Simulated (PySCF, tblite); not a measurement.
# C4H11GeNSi2: geometry, infrared bands and NMR shifts

Wanted: the infrared bands and NMR shifts of C4H11GeNSi2 (`C#[C][GeH2][C@@H]1C[SiH2][Si@@H]1N`), by calculation.

Programs: tblite 0.8.0 and PySCF 2.14.0, with density-fitted response routines of our own. Each step states its level of theory. These are calculated values for one molecule in the gas phase, unless marked as measured. Atoms are numbered from 0 throughout.

## (1) The starting structure

19 atoms, charge 0, multiplicity 1; geometry from: force field or distance geometry start.

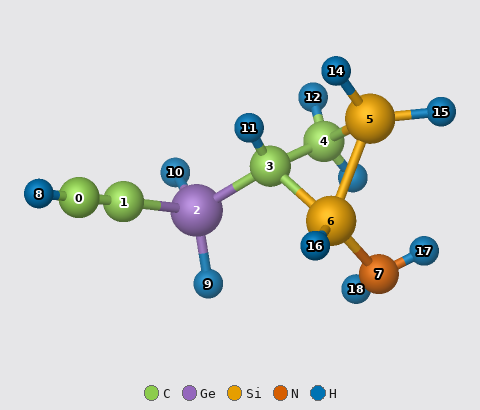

As it starts; carbon green, germanium purple, silicon amber, nitrogen orange, hydrogen blue, atoms numbered; sticks join atoms by distance.

## (2) Geometry optimisation with GFN2-xTB

What the job is given:

```
{"job": {"kind": "relax", "xc": "GFN2-xTB", "basis": "xTB"}, "charge": 0, "multiplicity": 1}
C     -4.119500    -0.476200     0.817500
C     -3.054800    -0.809100     0.381900
Ge    -1.316100    -1.340100    -0.256900
C     -0.209700     0.252100    -0.147000
C      0.969600     0.326600    -1.034700
Si     1.436700     1.920200    -0.167600
Si     0.938000     0.328100     1.295600
N      2.265400    -0.857100     1.375400
H     -5.076600    -0.186900     1.189900
H     -0.805100    -2.530200     0.568700
H     -1.533300    -1.747400    -1.737400
H     -0.894800     1.135600    -0.230700
H      0.779700     0.502100    -2.110000
H      1.777300    -0.421400    -0.904900
H      0.429100     2.993600    -0.265200
H      2.830900     2.315300    -0.252700
H      0.382500     0.753600     2.569900
H      3.119800    -0.388700     1.001000
H      2.071200    -1.760900     0.929800
```

Command:

```bash
$ OMP_NUM_THREADS=1 python probes_run.py task.json out
```

This one command runs all jobs of the session in turn.

Output:

```text
step      E/eV     max force
  0    -606.46858    3.507
  1    -606.86471    2.520
  2    -606.97127    5.694
  3    -607.25683    1.230
  4    -607.40744    1.151
  5    -607.51881    1.152
  6    -607.57599    0.589
  7    -607.64336    0.568
  8    -607.70667    1.003
  9    -607.77676    0.930
 10    -607.83012    0.759
 11    -607.86517    0.470
 12    -607.89166    0.532
 13    -607.91312    0.462
 14    -607.93141    0.543
 15    -607.94952    0.420
 16    -607.96454    0.344
 17    -607.97622    0.261
 18    -607.98775    0.280
 19    -607.99959    0.262
 20    -608.01045    0.312
 21    -608.02061    0.262
 22    -608.03093    0.246
 23    -608.04241    0.277
 24    -608.05640    0.307
 25    -608.07257    0.333
 26    -608.08889    0.294
 27    -608.10321    0.291
 28    -608.11510    0.264
 29    -608.12685    0.231
 30    -608.13808    0.210
 31    -608.14610    0.197
 32    -608.15227    0.211
 33    -608.15959    0.274
 34    -608.16805    0.276
 35    -608.17563    0.303
 36    -608.18313    0.215
 37    -608.18840    0.170
 38    -608.19242    0.196
 39    -608.19516    0.165
 40    -608.19819    0.106
 41    -608.20017    0.102
 42    -608.20216    0.114
 43    -608.20472    0.159
 44    -608.20853    0.177
 45    -608.21264    0.149
 46    -608.21550    0.114
 47    -608.21705    0.085
 48    -608.21842    0.108
 49    -608.22048    0.116
 50    -608.22348    0.163
 51    -608.22726    0.160
 52    -608.23094    0.144
 53    -608.23348    0.126
 54    -608.23599    0.120
 55    -608.23998    0.159
 56    -608.24468    0.175
 57    -608.24922    0.157
 58    -608.25295    0.140
 59    -608.25675    0.169
 60    -608.26086    0.175
 61    -608.26404    0.241
 62    -608.26595    0.380
 63    -608.27110    0.129
 64    -608.27393    0.101
 65    -608.28088    0.186
 66    -608.28495    0.216
 67    -608.28889    0.135
 68    -608.29105    0.157
 69    -608.29307    0.118
 70    -608.29541    0.126
 71    -608.29795    0.154
 72    -608.30109    0.176
 73    -608.30375    0.145
 74    -608.30613    0.128
 75    -608.30862    0.260
 76    -608.31111    0.145
 77    -608.31375    0.118
 78    -608.31565    0.188
 79    -608.31679    0.075
 80    -608.31802    0.086
 81    -608.31923    0.067
 82    -608.31995    0.082
 83    -608.32087    0.061
 84    -608.32155    0.062
 85    -608.32226    0.068
 86    -608.32314    0.076
 87    -608.32424    0.101
 88    -608.32530    0.124
 89    -608.32621    0.078
 90    -608.32693    0.066
 91    -608.32767    0.059
 92    -608.32846    0.078
 93    -608.32927    0.075
 94    -608.32985    0.057
 95    -608.33021    0.047
 96    -608.33044    0.035
 97    -608.33074    0.034
 98    -608.33103    0.053
 99    -608.33128    0.053
100    -608.33147    0.039
101    -608.33167    0.036
102    -608.33196    0.059
103    -608.33231    0.063
104    -608.33262    0.056
105    -608.33283    0.040
106    -608.33300    0.042
107    -608.33323    0.062
108    -608.33357    0.072
109    -608.33397    0.048
110    -608.33418    0.052
111    -608.33429    0.031
112    -608.33442    0.037
113    -608.33465    0.042
114    -608.33487    0.038
115    -608.33505    0.030
116    -608.33517    0.034
117    -608.33526    0.038
118    -608.33537    0.030
119    -608.33551    0.026
120    -608.33568    0.028
121    -608.33589    0.027
122    -608.33611    0.040
123    -608.33628    0.034
124    -608.33640    0.034
125    -608.33652    0.030
126    -608.33673    0.036
127    -608.33705    0.046
128    -608.33742    0.051
129    -608.33770    0.047
130    -608.33787    0.036
131    -608.33803    0.033
132    -608.33831    0.053
133    -608.33877    0.064
134    -608.33935    0.057
135    -608.33981    0.040
136    -608.34012    0.039
137    -608.34040    0.047
138    -608.34078    0.059
139    -608.34138    0.083
140    -608.34225    0.081
141    -608.34315    0.066
142    -608.34394    0.058
143    -608.34451    0.059
144    -608.34505    0.060
145    -608.34564    0.064
146    -608.34680    0.056
147    -608.34773    0.082
148    -608.34895    0.092
149    -608.35019    0.129
150    -608.35144    0.118
151    -608.35241    0.081
152    -608.35348    0.102
153    -608.35451    0.086
154    -608.35644    0.126
155    -608.35854    0.147
156    -608.36191    0.231
157    -608.36476    0.262
158    -608.36292    0.508
159    -608.36872    0.077
160    -608.36966    0.083
161    -608.37079    0.214
162    -608.37194    0.103
163    -608.37278    0.072
164    -608.37433    0.112
165    -608.37471    0.273
166    -608.37549    0.076
167    -608.37597    0.066
168    -608.37682    0.101
169    -608.37730    0.118
170    -608.37812    0.096
171    -608.37893    0.082
172    -608.37935    0.058
173    -608.37977    0.062
174    -608.38018    0.047
175    -608.38057    0.042
176    -608.38084    0.044
177    -608.38111    0.036
178    -608.38137    0.069
179    -608.38170    0.037
180    -608.38208    0.048
181    -608.38257    0.052
182    -608.38300    0.061
183    -608.38363    0.066
184    -608.38425    0.057
185    -608.38483    0.068
186    -608.38514    0.040
187    -608.38537    0.062
188    -608.38554    0.088
189    -608.38582    0.083
190    -608.38613    0.101
191    -608.38662    0.092
192    -608.38716    0.072
193    -608.38778    0.063
194    -608.38842    0.073
195    -608.38900    0.070
196    -608.38947    0.096
197    -608.38979    0.051
198    -608.39006    0.058
199    -608.39033    0.058
200    -608.39059    0.056
201    -608.39085    0.066
202    -608.39114    0.060
203    -608.39146    0.052
204    -608.39184    0.055
205    -608.39217    0.038
206    -608.39243    0.036
207    -608.39260    0.042
208    -608.39277    0.043
209    -608.39299    0.033
210    -608.39316    0.030
211    -608.39335    0.030
212    -608.39349    0.033
213    -608.39362    0.031
214    -608.39378    0.035
215    -608.39402    0.048
216    -608.39433    0.047
217    -608.39469    0.039
218    -608.39499    0.042
219    -608.39521    0.031
220    -608.39525    0.069
221    -608.39552    0.045
222    -608.39568    0.032
223    -608.39601    0.026
224    -608.39619    0.035
225    -608.39643    0.057
226    -608.39681    0.061
227    -608.39723    0.049
228    -608.39756    0.054
229    -608.39779    0.060
230    -608.39797    0.056
231    -608.39769    0.108
232    -608.39821    0.035
233    -608.39826    0.028
234    -608.39835    0.028
235    -608.39844    0.017
236    -608.39848    0.016
237    -608.39854    0.016
238    -608.39859    0.017
239    -608.39862    0.019
240    -608.39865    0.018
241    -608.39868    0.021
242    -608.39872    0.022
243    -608.39881    0.022
244    -608.39887    0.021
245    -608.39895    0.019
246    -608.39902    0.017
247    -608.39911    0.021
248    -608.39921    0.025
249    -608.39935    0.037
250    -608.39951    0.045
251    -608.39971    0.042
252    -608.39986    0.050
253    -608.40008    0.040
254    -608.40022    0.035
255    -608.40033    0.019
256    -608.40039    0.019
257    -608.40047    0.015
258    -608.40050    0.024
259    -608.40053    0.013
260    -608.40055    0.017
261    -608.40057    0.014
262    -608.40059    0.010
```

Relaxation path: (not every step is listed)

```
step  energy from step 0 (eV)  largest force (eV/Å)
   0                   0.0000                3.5075
   1                  -0.3961                2.5197
   2                  -0.5027                5.6936
   3                  -0.7883                1.2296
   4                  -0.9389                1.1505
   5                  -1.0502                1.1518
   6                  -1.1074                0.5894
   7                  -1.1748                0.5680
   8                  -1.2381                1.0028
  32                  -1.6837                0.2108
  56                  -1.7761                0.1755
  80                  -1.8494                0.0863
 104                  -1.8640                0.0559
 128                  -1.8688                0.0505
 152                  -1.8849                0.1024
 176                  -1.9123                0.0444
 200                  -1.9220                0.0564
 224                  -1.9276                0.0354
 248                  -1.9306                0.0249
 257                  -1.9319                0.0147
 258                  -1.9319                0.0239
 259                  -1.9320                0.0127
 260                  -1.9320                0.0169
 261                  -1.9320                0.0144
 262                  -1.9320                0.0097
```

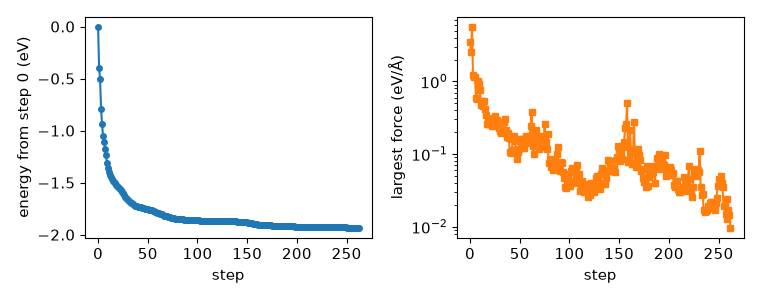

Energy and largest force along the relaxation.

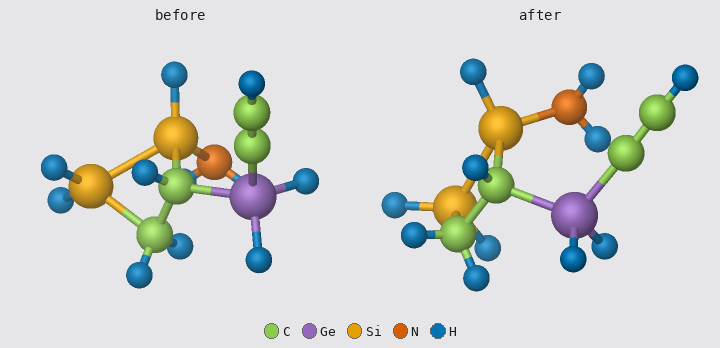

The geometry before (left) and after (right).

Distances of close pairs at the start and the end, largest changes first:

| bond | before (Å) | after (Å) | change (Å) |
| --- | --- | --- | --- |
| Si5–Si6 | 2.219 | 2.321 | +0.102 |
| C3–Si6 | 1.845 | 1.942 | +0.097 |
| C3–C4 | 1.478 | 1.551 | +0.073 |
| C4–Si5 | 1.873 | 1.928 | +0.054 |
| Si6–N7 | 1.781 | 1.727 | -0.054 |
| Ge2–H10 | 1.551 | 1.511 | -0.040 |
| N7–H17 | 1.044 | 1.008 | -0.035 |
| Ge2–C3 | 1.942 | 1.972 | +0.030 |

The end geometry stands in the next job.

## (3) Infrared spectrum with GFN2-xTB

What the job is given:

```
{"job": {"kind": "ir", "xc": "GFN2-xTB", "basis": "xTB"}, "charge": 0, "multiplicity": 1}
C     -2.841119    -2.059037     1.512285
C     -2.164439    -1.660936     0.601052
Ge    -1.077006    -0.974338    -0.803718
C     -0.386752     0.823920    -0.380355
C      0.681040     1.279960    -1.408222
Si     2.285407     1.218923    -0.341293
Si     0.651007     0.837341     1.261316
N      0.766477    -0.612101     2.193676
H     -3.438611    -2.421136     2.300779
H      0.042863    -1.972077    -0.994254
H     -1.907353    -1.031851    -2.064866
H     -1.241826     1.504361    -0.362252
H      0.464639     2.289135    -1.761042
H      0.704809     0.645617    -2.297310
H      3.049185     2.470915    -0.412129
H      3.197664     0.155478    -0.791227
H      0.129481     1.808882     2.232845
H      1.072628    -1.452390     1.727649
H      0.002102    -0.841418     2.809931
```

Output:

```text
mode    cm-1     km/mol
  1      27.9      0.47
  2      37.7      0.22
  3      64.2      0.30
  4     102.1      1.02
  5     128.6      0.11
  6     167.7     38.11
  7     200.3      4.14
  8     202.8      3.77
  9     208.3      4.38
 10     274.9      5.63
 11     345.1     23.19
 12     389.9     51.08
 13     423.0      5.88
 14     435.0      8.80
 15     480.5      0.89
 16     497.0      7.75
 17     515.7    158.78
 18     542.7    197.49
 19     559.1    164.32
 20     617.3     77.20
 21     625.5    114.35
 22     657.6    104.44
 23     665.9     47.65
 24     680.6    106.24
 25     689.2    296.36
 26     705.2    176.42
 27     717.7     79.24
 28     767.9      6.14
 29     800.4    318.51
 30     824.8     37.92
 31     846.3    241.09
 32     893.8    150.14
 33    1003.0      8.60
 34    1041.6     38.58
 35    1091.3     11.41
 36    1191.7      1.40
 37    1229.5      3.62
 38    1486.6      1.69
 39    1519.3     37.69
 40    1888.5    298.63
 41    1942.9    546.40
 42    2161.0     58.98
 43    2176.9    701.27
 44    2184.8     12.27
 45    2196.3    380.53
 46    2916.5     41.23
 47    2938.1     41.10
 48    2978.2     47.09
 49    3338.4      1.26
 50    3453.2      2.15
 51    3484.4      2.51
```

Which atoms move in the most intense modes:

```csv
cm⁻¹,km/mol,atoms
543,197.5,"H16 22 %, C3 20 %, H15 11 %"
689,296.4,"H9 35 %, H8 30 %"
800,318.5,"H15 43 %, H14 41 %"
846,241.1,"H9 49 %, H10 45 %"
1888,298.6,"H9 50 %, H10 49 %"
1943,546.4,"H10 50 %, H9 49 %"
2177,701.3,"H16 56 %, H15 40 %"
2196,380.5,H14 94 %
```

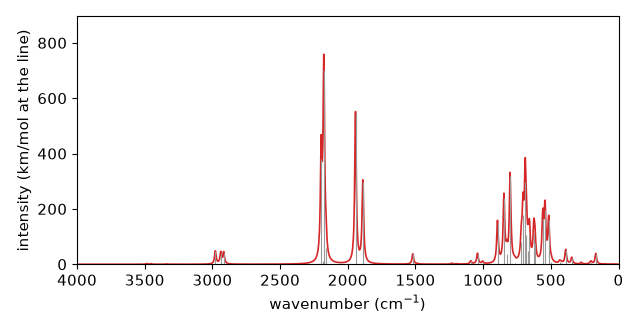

The infrared spectrum from these modes, unscaled. Lines are broadened to a width of 14 cm⁻¹ (Lorentzian).

## (4) Nuclear shieldings: PBE0/pcSseg-1

The job, as its differences from that of step 3:

```diff
@@ -1,2 +1,2 @@
-{"job": {"kind": "ir", "xc": "GFN2-xTB", "basis": "xTB"}, "charge": 0, "multiplicity": 1}
+{"job": {"kind": "nmr", "xc": "PBE0", "basis": "pcSseg-1"}, "charge": 0, "multiplicity": 1}
 C     -2.841119    -2.059037     1.512285
```

Level: GIAO PBE0/pcSseg-1 NMR shielding, non-relativistic, gas phase.

Output:

```text
coarse grid: 73272 points
cycle   1  E = -2868.5681527462  dE =  7.738e-02  |g| = 1.035e+00  |ddm| = 4.290e+00
cycle   2  E = -2868.5028373724  dE =  6.532e-02  |g| = 1.135e+00  |ddm| = 1.527e+00
cycle   3  E = -2868.6891972823  dE = -1.864e-01  |g| = 1.222e-01  |ddm| = 9.782e-01
cycle   4  E = -2868.6918884711  dE = -2.691e-03  |g| = 6.071e-02  |ddm| = 1.676e-01
cycle   5  E = -2868.6926357644  dE = -7.473e-04  |g| = 1.968e-02  |ddm| = 6.618e-02
cycle   6  E = -2868.6927285665  dE = -9.280e-05  |g| = 5.802e-03  |ddm| = 1.725e-02
cycle   7  E = -2868.6927359896  dE = -7.423e-06  |g| = 1.154e-03  |ddm| = 5.154e-03
final grid: 151808 points
cycle   8  E = -2868.6928608053  dE =  2.431e-07  |g| = 1.660e-03  |ddm| = 4.327e-03
cycle   9  E = -2868.6928596121  dE =  1.193e-06  |g| = 2.735e-03  |ddm| = 4.162e-03
cycle  10  E = -2868.6928614638  dE = -1.852e-06  |g| = 3.683e-04  |ddm| = 2.610e-03
cycle  11  E = -2868.6928614964  dE = -3.263e-08  |g| = 7.691e-05  |ddm| = 3.270e-04
cycle  12  E = -2868.6928614979  dE = -1.533e-09  |g| = 9.826e-06  |ddm| = 8.451e-05
cycle  13  E = -2868.6928614979  dE = -1.864e-11  |g| = 3.141e-06  |ddm| = 1.224e-05
converged SCF energy = -2868.6928614979

GIAO shielding tensors (ppm)
atom      isotropic    diamagn.    paramagn.     s11        s22        s33       span
  0 C       84.506     261.150    -176.643     -0.738      1.904    252.353    253.090
  1 C       96.683     267.830    -171.148     -5.384      3.145    292.287    297.671
  2 Ge    1533.879    2755.971   -1222.093   1448.839   1510.208   1642.589    193.749
  3 C      161.931     258.975     -97.045    130.995    170.118    184.679     53.684
  4 C      182.086     251.392     -69.306    168.523    176.531    201.204     32.681
  5 Si     388.213     880.620    -492.407    303.332    374.363    486.944    183.612
  6 Si     352.046     880.153    -528.108    285.340    360.128    410.669    125.329
  7 N      236.034     320.736     -84.703    216.316    236.895    254.890     38.575
  8 H       30.004      33.877      -3.873     24.369     24.790     40.853     16.484
  9 H       27.483      30.111      -2.628     21.830     22.995     37.626     15.796
 10 H       27.431      28.381      -0.950     20.298     22.498     39.497     19.199
 11 H       29.593      33.886      -4.292     25.306     28.917     34.557      9.250
 12 H       30.229      30.595      -0.366     25.204     27.820     37.662     12.458
 13 H       30.895      31.265      -0.371     25.016     30.551     37.117     12.100
 14 H       26.870      29.089      -2.218     23.163     24.778     32.671      9.508
 15 H       26.772      29.315      -2.543     23.984     24.774     31.560      7.576
 16 H       26.070      29.776      -3.707     22.294     24.824     31.090      8.796
 17 H       30.772      33.202      -2.431     25.076     28.494     38.745     13.668
 18 H       30.581      32.348      -1.767     24.533     26.076     41.135     16.603
```

Run time: 3.1 min. Hardware: 1 thread of Intel Xeon at 2.50GHz, shared host; peak memory 0.97 GiB.

Shifts follow as δ = σ(reference) − σ, with reference shieldings (ppm) from runs at the same level and on the same kind of geometry: ¹H TMS 31.72, ¹³C TMS 186.9, ²⁹Si TMS 349.2, ¹⁵N NH3 267.7, ⁷³Ge GeMe4 1331. The references are single molecules in the gas phase, so shifts against H2O, NH3, PH3, H3PO4 or CFCl3 are not on the usual liquid scales and can be off by tens of ppm. Atoms listed in one row are averaged.

| atoms | environment | σ (ppm) | δ (ppm) |
| --- | --- | --- | --- |
| C0 | terminal alkyne carbon | 84.5 | 102.4 |
| C1 | alkyne carbon | 96.7 | 90.2 |
| C3 | sp3 CH bonded to Ge and Si | 161.9 | 25.0 |
| C4 | sp3 CH2 bonded to Si | 182.1 | 4.8 |
| H16 | hydrogen on a silicon bonded to C, N, Si, in a 4-membered ring | 26.07 | 5.65 |
| H15 | hydrogen on a silicon bonded to C, Si, in a 4-membered ring | 26.77 | 4.94 |
| H14 | hydrogen on a silicon bonded to C, Si, in a 4-membered ring | 26.87 | 4.85 |
| H10 | hydrogen on a germanium bonded to 2 C | 27.43 | 4.29 |
| H9 | hydrogen on a germanium bonded to 2 C | 27.48 | 4.23 |
| H11 | hydrogen on an sp3 CH bonded to Ge and Si | 29.59 | 2.12 |
| H8 | hydrogen on a terminal alkyne carbon | 30.00 | 1.71 |
| H12 | hydrogen on an sp3 CH2 bonded to Si | 30.23 | 1.49 |
| H17, H18 | hydrogen on a nitrogen bonded to Si | 30.68 | 1.04 |
| H13 | hydrogen on an sp3 CH2 bonded to Si | 30.89 | 0.82 |
| Ge2 | germanium bonded to 2 C, 2 H | 1534 | -203 |
| Si6 | silicon bonded to C, N, Si, H, in a 4-membered ring | 352.0 | -2.9 |
| Si5 | silicon bonded to C, Si, 2 H, in a 4-membered ring | 388.2 | -39.1 |
| N7 | nitrogen bonded to Si, 2 H | 236.0 | 31.7 |

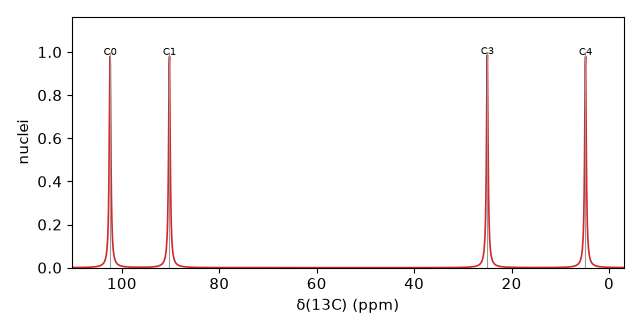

¹³C lines at the computed shifts, without couplings. Lines are broadened to a width of 0.39 ppm (Lorentzian).

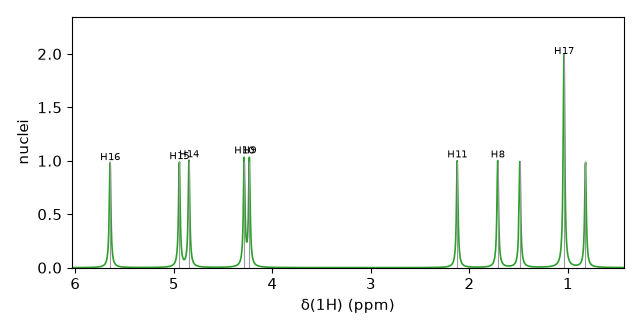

¹H lines at the computed shifts, without couplings. Lines are broadened to a width of 0.02 ppm (Lorentzian).

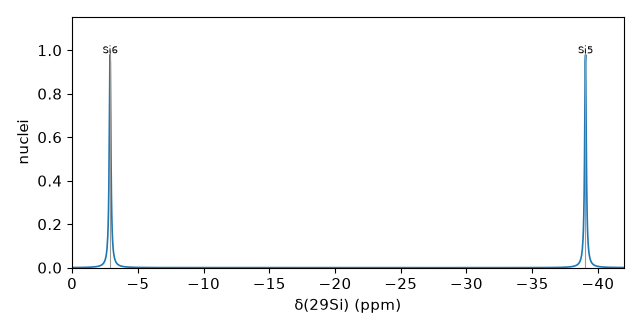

²⁹Si lines at the computed shifts, without couplings. Lines are broadened to a width of 0.14 ppm (Lorentzian).

Charges from the same density, by scheme (e):

```csv
atoms,Mulliken,IAO,Hirshfeld,ESP fit
C0,-0.32,-0.21,-0.10,-0.35
C1,-0.14,-0.29,-0.16,-0.17
Ge2,0.56,0.64,0.35,0.38
C3,-0.81,-0.63,-0.19,-0.24
C4,-0.42,-0.52,-0.17,-0.41
Si5,0.33,0.41,0.24,0.24
Si6,0.65,0.75,0.30,0.44
N7,-0.62,-0.82,-0.32,-0.98
```

Mulliken charges:

C0 -0.32; C1 -0.14; Ge2 0.56; C3 -0.81; C4 -0.42; Si5 0.33; Si6 0.65; N7 -0.62; H8 0.06; H9 0.00; H10 0.01; H11 0.17; H12 0.15; H13 0.14; H14 -0.06; H15 -0.05; H16 -0.06; H17 0.20; H18 0.20

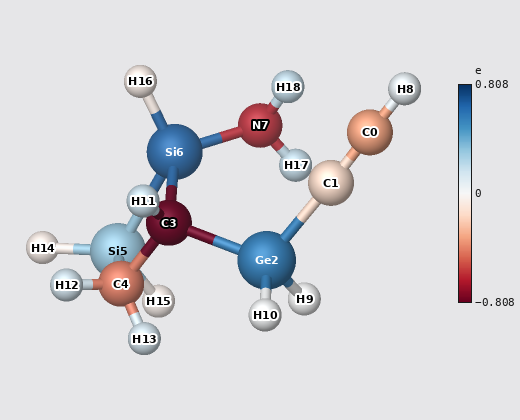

Mulliken charges, as colours on the atoms.

Mayer bond orders: C0–C1 2.67, C1–Ge2 0.79, Ge2–C3 0.92, C3–C4 0.95, C4–Si5 0.90, Si5–Si6 0.93, Si6–N7 1.05, Si6–C3 0.77.

Ring of atoms C3, C4, Si5, Si6: NICS(0) 1.7, NICS(1) -0.7, NICS(1)zz 5.2 ppm (means of both faces).

## (5) Results

```
                                                              quantity                                                           value
                             strongest single infrared mode (GFN2-xTB)                                           2177 cm⁻¹, 701 km/mol
                                          zero-point energy (GFN2-xTB)                                                   79.1 kcal/mol
                                ¹³C shifts against TMS (PBE0/pcSseg-1)                                      102.4, 90.2, 25.0, 4.8 ppm
¹H shifts against TMS (PBE0/pcSseg-1, means over atoms taken as alike)  5.65, 4.94, 4.85, 4.29, 4.23, 2.12, 1.71, 1.49, 1.04, 0.82 ppm
                             ⁷³Ge shifts against GeMe4 (PBE0/pcSseg-1)                                                        -203 ppm
                               ²⁹Si shifts against TMS (PBE0/pcSseg-1)                                                 -2.9, -39.1 ppm
                                ¹⁵N shifts against NH3 (PBE0/pcSseg-1)                                                        31.7 ppm
```

In words: The optimisation took 262 steps and gained 1.932 eV; among the close pairs (by a distance rule), Si5–Si6 changed most, from 2.219 to 2.321 Å. No mode is imaginary among the 51: a minimum at this level. The strongest single mode, at 2177 cm⁻¹, moves mainly H16 and H15. Unscaled tight-binding wavenumbers are off by several per cent, some by more. Its intensities can rank the bands wrongly. At PBE0/pcSseg-1: Shielding is most anisotropic at C1 (span 298 ppm, paramagnetic term -171 ppm). Spin-orbit coupling is left out, which matters for shieldings and couplings at and beside the heavy atoms.
